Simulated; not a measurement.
# HSE06/aug-cc-pVDZ run of C2H2O2 (SMILES O=CC=O)

Aim: the vertical electron affinity of C2H2O2 at HSE06/aug-cc-pVDZ, from 2 runs. 

The calculation is run with an electronic-structure code.

48 further runs of the same task are left out: 48 set aside as unsound or not needed.

### Step 1. Starting point

The species is C2H2O2 (6 atoms), meant as a singlet with charge 0. SMILES: `O=CC=O`. The coordinates come from a PBE0-D4/def2-TZVP relaxation. This is one conformer, not always the lowest.

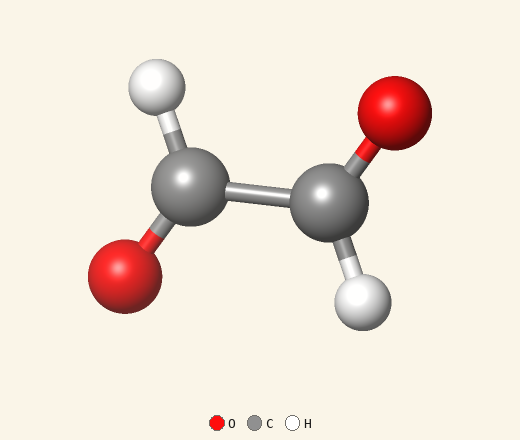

Viewed from a chosen angle; oxygen red, carbon grey, hydrogen white.

### Step 2. The energy at HSE06/aug-cc-pVDZ

molecule.yaml

```yaml
crystal:
  periodic: [false, false, false]
  atoms:
    - {symbol: O, position_ang: [1.138970, -0.294510, -1.255700]}
    - {symbol: C, position_ang: [0.523200, 0.330160, -0.440590]}
    - {symbol: C, position_ang: [-0.523400, -0.330110, 0.440390]}
    - {symbol: O, position_ang: [-1.136970, 0.293940, 1.257630]}
    - {symbol: H, position_ang: [0.661710, 1.415330, -0.264310]}
    - {symbol: H, position_ang: [-0.663500, -1.414820, 0.262570]}
basis:
  gaussian: {orbitals: aug-cc-pVDZ}
hamiltonian: {xc: {name: HSE06}}
accuracy: high
output: {orbitals: {seedname: orbitals}}
```

Run with:

```sh
dft run molecule.yaml --threads 1 --pin off --max-ram 3480MiB --events-out events.jsonl --progress --plain --runs-dir runs
```

Output:

```text
Warning: RAYON_NUM_THREADS=1 ignored (pool sized by the plan → 1); use --threads N
Functional definition: HSE06
  name "HSE06"
  parameter a = 0.25
  parameter omega = 0.11/bohr
  exchange = pbe_x - a*pbe_x_sr(omega) + a*exact_x_sr(omega)
  correlation = pbe_c
2161 factors; integrals over basis functions are off by at most 2.5e-9 eV
121 factors; integrals over basis functions are off by at most 1.9e-9 eV
mean field evaluation 1: about -6189.0909 eV, gradient 4.6e1 eV
mean field evaluation 2: about -6183.6066 eV, gradient 7.2e1 eV
mean field evaluation 4: about -6193.1058 eV, gradient 1.8e0 eV
mean field evaluation 8: about -6193.1130 eV, gradient 5.0e-2 eV
mean field evaluation 16: about -6193.1130 eV, gradient 3.6e-6 eV
mean field -6193.11299158 eV, -227.5927045979 hartree, gradient 1.7e-8 eV, S^2 0.000000; 0 other end points of the search recorded, 0 dependent functions left out
reference -6193.11299726 eV, -227.5927048066 hartree; 15, 15 occupied and 95, 95 virtual orbitals, 2161 factors
Total energy: -6193.11299726 eV, -227.5927048066 hartree
```

Wall time 8.1 s (1 thread of Arm Neoverse V1, shared host); peak memory 0.35 GiB.

### Step 3. The doublet anion

run.yaml

```yaml
crystal:
  periodic: [false, false, false]
  atoms:
    - symbol: O
      position_ang: [1.138970, -0.294510, -1.255700]
    - symbol: C
      position_ang: [0.523200, 0.330160, -0.440590]
    - symbol: C
      position_ang: [-0.523400, -0.330110, 0.440390]
    - symbol: O
      position_ang: [-1.136970, 0.293940, 1.257630]
    - symbol: H
      position_ang: [0.661710, 1.415330, -0.264310]
    - symbol: H
      position_ang: [-0.663500, -1.414820, 0.262570]
basis:
  gaussian: {orbitals: aug-cc-pVDZ}
total_charge: -1
magnetization: {spin_polarized: true, initial_magnetization: 1}
hamiltonian: {xc: {name: HSE06}}
accuracy: high
output: {orbitals: {seedname: orbitals}}
```

Run with:

```sh
dft run run.yaml --threads 1 --pin off --max-ram 3480MiB --events-out events.jsonl --progress --plain --runs-dir runs
```

Output, cut to the lines that bear on the results:

```text
Warning: RAYON_NUM_THREADS=1 ignored (pool sized by the plan → 1); use --threads N
[... 6 set-up lines as earlier in the session ...]
2160 factors; integrals over basis functions are off by at most 2.5e-9 eV
121 factors; integrals over basis functions are off by at most 1.9e-9 eV
mean field evaluation 1: about -6192.4129 eV, gradient 1.8e1 eV
mean field evaluation 2: about -6185.8586 eV, gradient 3.7e1 eV
mean field evaluation 4: about -6193.7964 eV, gradient 2.3e0 eV
mean field evaluation 8: about -6193.9757 eV, gradient 1.7e-1 eV
mean field evaluation 16: about -6193.9760 eV, gradient 3.8e-4 eV
mean field evaluation 32: about -6192.8386 eV, gradient 3.2e0 eV
mean field -6193.97602420 eV, -227.6244204616 hartree, gradient 8.3e-8 eV, S^2 0.755829; 2 other end points of the search recorded, 0 dependent functions left out
reference -6193.97602825 eV, -227.6244206104 hartree; 16, 15 occupied and 94, 95 virtual orbitals, 2160 factors
Total energy: -6193.97602825 eV, -227.6244206104 hartree
```

Wall time 19 s (1 thread of Arm Neoverse V1, shared host); peak memory 0.49 GiB.

### Step 4. Outcome

Level: HSE06/aug-cc-pVDZ.

| quantity | value |
| --- | --- |
| singlet C2H2O2: total energy | -227.59270 Eh |
| singlet C2H2O2: HOMO energy | -7.45 eV |
| singlet C2H2O2: LUMO energy | -3.56 eV |
| singlet C2H2O2: HOMO–LUMO gap | 3.89 eV |
| doublet anion: total energy | -227.62442 Eh |
| doublet anion: HOMO energy (highest over α and β) | 1.76 eV |
| doublet anion: LUMO energy (lowest over α and β) | 3.37 eV |
| doublet anion: ⟨S²⟩ | 0.756 |
| vertical electron affinity (to the doublet anion) | 0.863 eV |

In words: At fixed nuclei the extra electron is bound by 0.86 eV (83.3 kJ/mol). The HOMO (doublet anion) lies at positive energy, 1.76 eV; only total energies tell whether the electron is bound.
